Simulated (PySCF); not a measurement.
# HCN (SMILES C#N): CCSDT/STO-6G

What is the energy change on altering one bond length of HCN at CCSDT/STO-6G? The job is set up through a Python script.

The calculation is run with PySCF 2.14.0.

20 further runs of the same task are left out: 10 that didn't finish, 10 set aside as unsound or not needed.

### Step 1. The structure to begin with

HCN: 3 atoms, total charge 0, spin state singlet. SMILES: `C#N`. Geometry: relaxed at PBE0-D4/def2-TZVP.

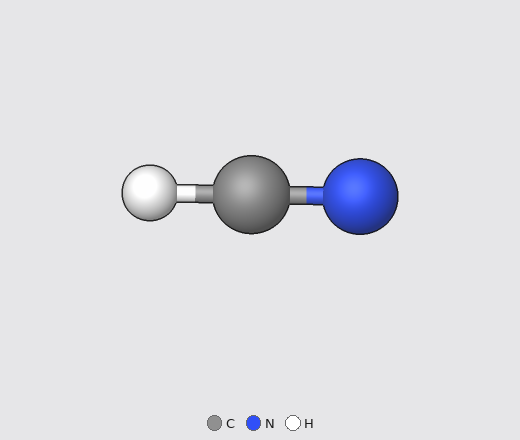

Viewed from a chosen angle; carbon grey, nitrogen blue, hydrogen white.

### Step 2. The energy at CCSDT/STO-6G

The input, geometry.xyz:

```xyz
3
CHN
C     -0.005600    -0.024400    -0.005600
N      0.252000     1.061000     0.255200
H     -0.246400    -1.036600    -0.249500
```

The input, input.py:

```python
from pyscf import gto, cc

mol = gto.Mole()
mol.atom = 'geometry.xyz'
mol.max_memory = 1860
mol.spin = 0
mol.verbose = 3
mol.basis = 'sto-6g'
mol.build()

mf = mol.RHF()
mf.conv_tol = 1e-10
mf.kernel()
if not mf.converged:
    mf = mf.newton().run(mf.mo_coeff, mf.mo_occ)

mycc = cc.CCSDT(mf, frozen=2)
mycc.kernel()
e_tot = mycc.e_tot
print(f'total energy: {e_tot:.8f} hartree')
```

Command:

```bash
$ OMP_NUM_THREADS=1 python input.py
```

Output:

```text
converged SCF energy = -92.5733329373296
_make_eris_incore_RCCSDT

WARN: A large `blksize` is being used, which may cause large memory consumption
      for storing contraction intermediates. If memory is sufficient, consider using
      `pyscf.cc.rccsdt_highm.RCCSDT` instead.

WARN: A large `blksize_oovv` is being used, which may cause large memory consumption
      for storing contraction intermediates. If memory is sufficient, consider using
      `pyscf.cc.rccsdt_highm.RCCSDT` instead.

WARN: A large `blksize_oooo` is being used, which may cause large memory consumption
      for storing contraction intermediates. If memory is sufficient, consider using
      `pyscf.cc.rccsdt_highm.RCCSDT` instead.

RCCSDT converged
E(RCCSDT) = -92.73649193745536   E_corr = -0.163159000125777
E_corr(same-spin) = -0.0231219029971794
E_corr(oppo-spin) = -0.140037097128598
total energy: -92.73649194 hartree
```

It took 0.92 s on 1 thread of Arm Neoverse V1, shared host; peak memory 0.12 GiB.

### Step 3. The distorted shape at the same level

The input, job.py:

```python
from pyscf import gto, scf, cc

system = gto.Mole()
system.atom = [
    ('C', (-0.134390, -0.567058, -0.135990)),
    ('N', (0.252000, 1.061000, 0.255200)),
    ('H', (-0.375190, -1.579258, -0.379890)),
]
system.max_memory = 1860
system.basis = 'sto-6g'
system.verbose = 3
system.build()

mf = scf.RHF(system)
mf.conv_tol = 1e-10
mf.kernel()
if not mf.converged:
    mf = mf.newton().run(mf.mo_coeff, mf.mo_occ)

mycc = cc.CCSDT(mf, frozen=2)
mycc.kernel()
e_tot = mycc.e_tot
print('E(%s) = %.9f' % ('CCSDT', e_tot))
```

Command:

```bash
$ OMP_NUM_THREADS=1 python job.py
```

Output:

```text
converged SCF energy = -92.208802586662
_make_eris_incore_RCCSDT

WARN: A large `blksize` is being used, which may cause large memory consumption
      for storing contraction intermediates. If memory is sufficient, consider using
      `pyscf.cc.rccsdt_highm.RCCSDT` instead.

WARN: A large `blksize_oovv` is being used, which may cause large memory consumption
      for storing contraction intermediates. If memory is sufficient, consider using
      `pyscf.cc.rccsdt_highm.RCCSDT` instead.

WARN: A large `blksize_oooo` is being used, which may cause large memory consumption
      for storing contraction intermediates. If memory is sufficient, consider using
      `pyscf.cc.rccsdt_highm.RCCSDT` instead.

RCCSDT converged
E(RCCSDT) = -92.56413790827131   E_corr = -0.3553353216092889
E_corr(same-spin) = 0.00725280243680054
E_corr(oppo-spin) = -0.362588124046089
E(CCSDT) = -92.564137908
```

It took 0.96 s on 1 thread of Arm Neoverse V1, shared host; peak memory 0.1 GiB.

### Step 4. Results

Level: CCSDT/STO-6G, 2 core orbitals frozen.

| quantity | value |
| --- | --- |
| first shape: total energy | -92.73649 Eh |
| first shape: dipole moment (Hartree–Fock density) | 2.47 D |
| first shape: HOMO energy (Hartree–Fock orbitals) | -12.24 eV |
| first shape: LUMO energy (Hartree–Fock orbitals) | 9.34 eV |
| first shape: HOMO–LUMO gap (Hartree–Fock orbitals) | 21.58 eV |
| first shape: correlation energy (2 core orbitals frozen) | -163.2 mEh |
| first shape: T1 diagnostic | 0.005 |
| distorted shape: total energy | -92.56414 Eh |
| distorted shape: dipole moment (Hartree–Fock density) | 2.54 D |
| distorted shape: HOMO energy (Hartree–Fock orbitals) | -6.83 eV |
| distorted shape: LUMO energy (Hartree–Fock orbitals) | 4.68 eV |
| distorted shape: HOMO–LUMO gap (Hartree–Fock orbitals) | 11.51 eV |
| distorted shape: correlation energy (2 core orbitals frozen) | -355.3 mEh |
| distorted shape: T1 diagnostic | 0.068 |
| energy change with the C1–N2 bond stretched from 1.146 to 1.718 Å | 4.690 eV |

What this shows: With the C1–N2 bond stretched from 1.146 to 1.718 Å the energy rises by 4.69 eV (108 kcal/mol). The first shape isn't relaxed at this level, so the change isn't measured from a minimum. The minimal basis adds a large error of its own. The T1 diagnostic (distorted shape) of 0.068 is above the customary mark for such species, so a single reference may not serve. Mulliken charges (distorted shape) of the mean-field density run from -0.09 on N2 to +0.10 on H3.
